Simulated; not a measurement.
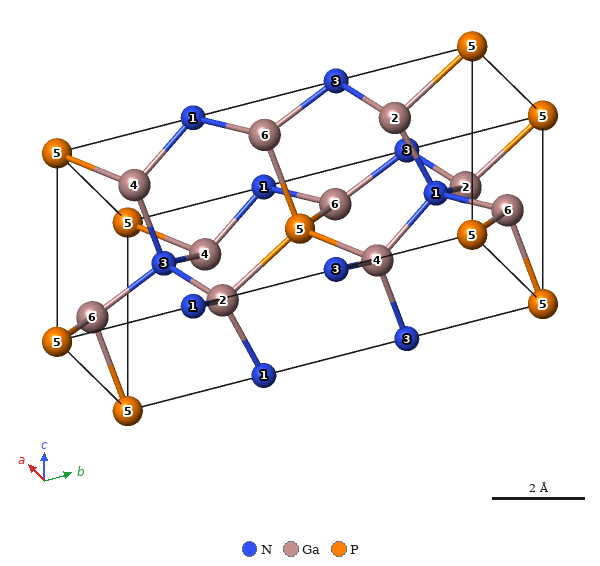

Figure 1. The structure (ball-and-stick view of the cell 2 times as large as that of the calculation, set on its symmetry axes, seen at an oblique angle; atoms are numbered from 1 in the order of the input). An atom can appear more than once, as a periodic image. Near neighbours in the periodic cell (some may lie outside the picture): N has 4 Ga at 1.96 to 2.01 Å; Ga has 3 N at 1.96 to 2.01 Å and 1 P at 2.32 Å; P has 4 Ga at 2.27 to 2.32 Å; Ga has 2 N at 1.98 Å and 2 P at 2.27 Å.

## Ga3PN2: single-point calculation

System: Ga3PN2 (Imm2, 6 atoms in the cell).
Method: DFT, r2SCAN, plane waves, PAW.

The structure was built on a prototype by a generator; it need not be a known phase. The run did not end well. The geometry comes from this level: r2SCAN. Figures and captions count atoms from 1; the log counts them from 0 in places.

### Input
```yaml
crystal:
  lattice:
    - [-1.7010283552, 5.1243591648, 2.3942792778]
    - [1.7010283552, -5.1243591648, 2.3942792778]
    - [1.7010283552, 5.1243591648, -2.3942792778]
  atoms:
    - { symbol: "N", position: [0.3269844981, -0.0008350776, 0.3278195757] }
    - { symbol: Ga, position: [0.5358976786, 0.7222547296, 0.813642949] }
    - { symbol: "N", position: [0.6713453468, -0.0008350776, 0.6721804243] }
    - { symbol: Ga, position: [0.9086117806, 0.7222547296, 0.186357051] }
    - { symbol: P, position: [-0.0032984918, -0.0032984918, 0.0] }
    - { symbol: Ga, position: [0.3104591877, 0.8104591877, 0.5] }
kpoints:
  mp_grid: { grid: [8, 8, 8] }
hamiltonian:
  xc: r2scan
scf:
  occupations: { method: fixed }
dielectric: {}
```

Run on 4 threads of Intel Xeon @ 2.90GHz (Ice Lake), 32 GiB of memory available, shared host.

Launch command:
```bash
dft run input.yaml --threads 4 --pin off --max-ram 6451MiB --backend cpu --events-out ev --progress --plain --runs-dir out
```

### Output
```
Engine: dft, x86_64-unknown-linux-gnu
Pseudopotentials: kind: paw
Pseudopotential: N, paw, valence charge 5, recommended cutoff 500 eV (meta_gga), N.paw
Pseudopotential: Ga, paw, valence charge 13, recommended cutoff 500 eV (meta_gga), Ga.paw
Pseudopotential: P, paw, valence charge 5, recommended cutoff 500 eV (meta_gga), P.paw
Functional definition: r2SCAN
  parameter k0 = 0.174
  parameter k1 = 0.065
  parameter a1 = 4.9479
  exchange = r2scan_x(k0 = k0, k1 = k1, a1 = a1)
  correlation = r2scan_c
Crystal: 6 atoms, lattice volume = 83.481 Å³
Basis set: ecut = 500 eV, 2141 PW (Γ), exchange–correlation on 180×180×180 points (64 copies of the dense FFT grid, shifted against one another)
Bands: 33, of which v1, the nominal top of the filled ones, is band 27 counted from 1 (26 counted from 0)
Symmetry: 4 space group operations
k-points: 260 of 512 (irreducible under 1 space group operation, time reversal used)
Non-local potential: N, projectors of the file, l = 0: 2, l = 1: 2, l = 2: 1
Non-local potential: Ga, projectors of the file, l = 0: 2, l = 1: 2, l = 2: 3, l = 3: 1
Non-local potential: P, projectors of the file, l = 0: 2, l = 1: 2, l = 2: 2
PAW form: soft (Blöchl's): semilocal exchange-correlation on the pseudo side does not see the compensation charge
PAW frozen core: N, regenerated for the run's functional (the file was generated under x = pbe(κ = 0.804, μ = 0.2195149727645171), c = pbe(β = 0.06672455060314922))
PAW frozen core: Ga, regenerated for the run's functional (the file was generated under x = pbe(κ = 0.804, μ = 0.2195149727645171), c = pbe(β = 0.06672455060314922))
PAW frozen core: P, regenerated for the run's functional (the file was generated under x = pbe(κ = 0.804, μ = 0.2195149727645171), c = pbe(β = 0.06672455060314922))
PAW one-centre angular grid: N, 302 points (default); XC on 160 Gauss nodes
PAW one-centre angular grid: Ga, 590 points (default); XC on 160 Gauss nodes
PAW one-centre angular grid: P, 302 points (default); XC on 160 Gauss nodes
Initial density: superposition of atomic densities (neutral atoms: chi_scale 0, normalization atom), corrected by the library's trained network
Initial wavefunctions: pseudopotential atomic-orbital guess
Functional: x = r2scan, c = r2scan; τ floored in thin density (d = 2e-4 eV/Å³)
SCF iter   1: F=—  HF=-12902.091667 eV  |F-HF|=—  |Δ(HF+E_count)|=         —  Δρ=1.08e-2  dr2=4.29e-2  dr2_τ=1.61e-1  ethr=1.77e-3  ⟨swp⟩=5.0  Hψ=30760  notcnv=0  defer=1017
preconditioner: auto → Resta (q_TF=auto, 2.537 Å⁻¹)  ε∞=4.4  [insulator: Δε(μ)=0.400 eV  Ē_g=16.195 eV  n_scr=20 (ndim 8)  ℏωp=29.9 eV  f_vac=0.000  ε∞_Penn≈4.4]
SCF iter   2: F=—  HF=-12902.166206 eV  |F-HF|=—  |Δ(HF+E_count)|=   7.45e-2  Δρ=4.62e-3  dr2=1.14e-2  dr2_τ=2.71e-4  ethr=7.94e-5  ⟨swp⟩=3.0  Hψ=18731  notcnv=0  defer=1040
SCF iter   3: F=—  HF=-12902.165742 eV  |F-HF|=—  |Δ(HF+E_count)|=   4.65e-4  Δρ=3.07e-3  dr2=3.52e-3  dr2_τ=1.28e-4  ethr=2.11e-5  ⟨swp⟩=3.0  Hψ=15633  notcnv=0  defer=1040
SCF iter   4: F=—  HF=-12902.165844 eV  |F-HF|=—  |Δ(HF+E_count)|=   1.03e-4  Δρ=3.93e-4  dr2=1.48e-4  dr2_τ=4.72e-5  ethr=6.51e-6  ⟨swp⟩=3.0  Hψ=14489  notcnv=0  defer=1040
SCF iter   5: F=—  HF=-12902.165858 eV  |F-HF|=—  |Δ(HF+E_count)|=   1.38e-5  Δρ=1.90e-4  dr2=2.00e-5  dr2_τ=1.80e-6  ethr=2.74e-7  ⟨swp⟩=2.0  Hψ=15253  notcnv=0  defer=969
SCF iter   6: F=—  HF=-12902.165870 eV  |F-HF|=—  |Δ(HF+E_count)|=   1.15e-5  Δρ=6.85e-5  dr2=4.95e-6  dr2_τ=2.99e-7  ethr=3.70e-8  ⟨swp⟩=3.1  Hψ=17613  notcnv=0  defer=928
SCF iter   7: F=—  HF=-12902.165886 eV  |F-HF|=—  |Δ(HF+E_count)|=   1.61e-5  Δρ=2.53e-5  dr2=6.15e-7  dr2_τ=1.79e-8  ethr=9.17e-9  ⟨swp⟩=2.0  Hψ=15326  notcnv=0  defer=919
SCF iter   8: F=—  HF=-12902.165886 eV  |F-HF|=—  |Δ(HF+E_count)|=   1.06e-7  Δρ=5.49e-6  dr2=2.03e-8  dr2_τ=1.04e-9  ethr=1.14e-9  ⟨swp⟩=2.0  Hψ=14938  notcnv=0  defer=916
SCF iter   9: F=—  HF=-12902.165886 eV  |F-HF|=—  |Δ(HF+E_count)|=   1.14e-8  Δρ=2.89e-6  dr2=7.96e-9  dr2_τ=2.83e-10  ethr=3.77e-11  ⟨swp⟩=2.0  Hψ=15355  notcnv=0  defer=914
SCF iter  10: F=—  HF=-12902.165886 eV  |F-HF|=—  |Δ(HF+E_count)|=  2.67e-10  Δρ=3.91e-7  dr2=1.22e-10  dr2_τ=2.52e-12  ethr=1.47e-11  ⟨swp⟩=2.0  Hψ=10694  notcnv=0  defer=911
SCF iter  11: F=-12902.165886 eV  HF=-12902.165886 eV  |F-HF|=1.64e-11  |Δ(HF+E_count)|=  8.73e-11  Δρ=1.44e-7  dr2=1.24e-11  dr2_τ=2.84e-13  ethr=1.00e-12  ⟨swp⟩=10.3  Hψ=33529  notcnv=0
SCF 1 converged in 11 iterations: F = -12902.165886 eV  dr2 = 1.24e-11
  greatest PAW one-centre occupation: 0.995 electrons in one spin orbital (limit 2), on the Ga atom at site 1 (counted from 0), in its partial waves of l = 2
```

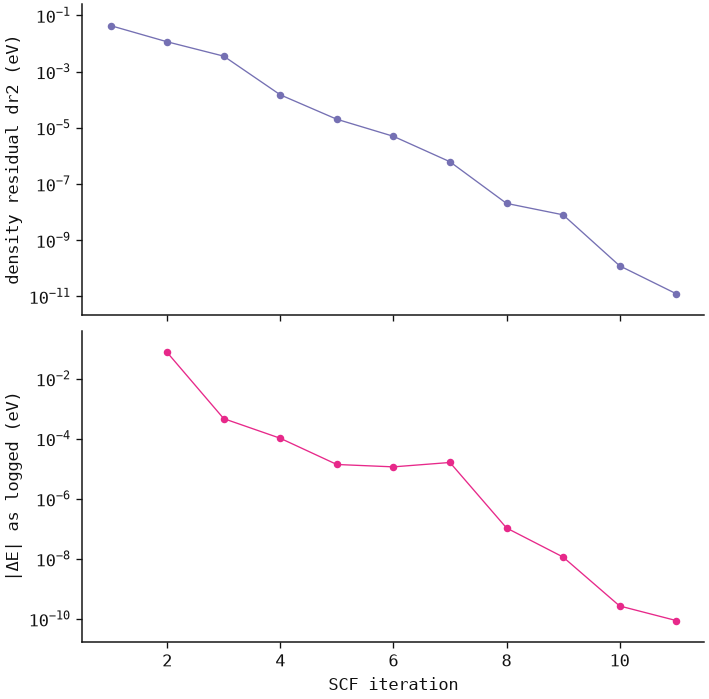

Figure 2. Convergence of the self-consistent field: density residual dr2 and size of the energy change against the SCF iteration. The run ended after 11 iterations.

```
NSCF: frozen V_eff on 4 k-points
DFPT response loops at Γ: preconditioner auto → Resta (q_TF=auto, 2.537 Å⁻¹)  ε∞=11.0 (no band partly filled); β = 1.00, the filter's whole step (`scf.mixing.beta` (0.50) is not read by the response loops at its default; to damp them type it under 1.00, their step now; it binds the ground state too); Broyden in place of MSR1
Step cancelled. What follows is not a result of the run: it is the report of the last solve that finished, which converged after 11 SCF iterations.
Free energy (F): -12902.165886 eV
Harris-Foulkes:  -12902.165886 eV  (|F-HF|=1.64e-11)
Internal energy: -12902.165886 eV  (E = F + TS)
E sigma→0 (E₀):  -12902.165886 eV
Fermi energy:    9.774509 eV
--- Per-component energies (eV) ---
  E_band       = -103.335654
  E_kinetic    = 678.105333
  E_local      = -6255.681678  (includes V_loc(G=0)·N_el)
  E_nonlocal   = 1413.593526
  E_hartree    = 2893.916876
  E_xc         = -364.263379
  E_vxc        = -411.656975  (∫ρ·V_xc dr)
  E_paw        = -6854.024211  (= ΣΔE_a)
  E_vpaw       = -1337.164534  (= ΣTr[D̂ρ^β])
  E_aug_tail   = -0.000084  (compensation charges beyond the density's cutoff)
  E_vtau       = 21.634711  (kinetic-family band-sum trace: ∫τ·v_τ [+ j·A + Jᵃ·Aᵃ] dr)
  E_ewald      = -4411.703087
  E_core_change = -2.109181  (= ΣΔE_core)
  E_smearing   = -0.000000  (= −TS)
  E_closure    = -0.000000  (closes the sum)
  Σ components = -12902.165886   (vs F -12902.165886, Δ=0.00e0)
--- Band table (eV; the first three rows and the last of 260) ---
  k-point 0: bands = ["-7.8671", "-7.2613", "-5.8570", "-5.8404", "-5.8179", "-5.7176", "-5.6986", "-5.6813", "-5.6701", "-5.6262", "-5.6243", "-5.6163", "-5.6051", "-5.5999", "-5.4992", "-5.4571", "-4.1393", "-1.6283", "2.4706", "2.4859", "4.1025", "4.2741", "5.8045", "6.8125", "8.4637", "8.5096", "9.6685", "10.2698", "12.8529", "13.6642", "14.9642", "15.6111", "16.5157"]
  k-point 1: bands = ["-7.7989", "-7.2576", "-5.8646", "-5.8426", "-5.7892", "-5.7094", "-5.7072", "-5.6853", "-5.6734", "-5.6406", "-5.6326", "-5.6024", "-5.5678", "-5.5442", "-5.4837", "-5.4649", "-4.1164", "-1.5441", "2.4796", "2.5544", "4.2495", "4.4841", "5.3090", "6.1989", "8.1844", "8.2439", "8.5577", "11.1225", "13.4457", "14.0275", "15.5137", "15.7042", "16.1288"]
  k-point 2: bands = ["-7.6380", "-7.2552", "-5.8831", "-5.8191", "-5.7592", "-5.7230", "-5.7034", "-5.6780", "-5.6650", "-5.6431", "-5.6290", "-5.5938", "-5.5340", "-5.5014", "-5.4826", "-5.2727", "-4.0797", "-1.3532", "2.4889", "2.5171", "4.4897", "4.7865", "4.9704", "5.3453", "6.6609", "7.4510", "8.0922", "12.4179", "13.2961", "14.0447", "14.7019", "15.0644", "16.4444"]
  k-point 259: bands = ["-7.6445", "-7.3929", "-5.9118", "-5.8367", "-5.7601", "-5.7572", "-5.6860", "-5.6707", "-5.6497", "-5.6401", "-5.6174", "-5.5957", "-5.5705", "-5.5090", "-5.4445", "-5.2372", "-4.8247", "-2.2204", "2.1409", "4.3297", "4.8901", "5.4221", "5.8875", "6.5238", "6.9675", "7.2777", "9.7745", "10.7345", "12.9957", "13.2133", "14.4929", "14.8649", "15.6761"]
End of that report.
Error: SIGTERM received: cancelled by the caller after 839 completed visits to k-points in the stopped stage of the field's basis
```

### What the run reported

```tsv
quantity	value
outcome	stopped at the time limit
space group (tolerance 0.01 Å)	Imm2 (44)
wall time	4.4 min (CPU time 17 min)
peak memory	5 GiB
```

### What went wrong

The run was cut off by its time limit, so the output is incomplete.
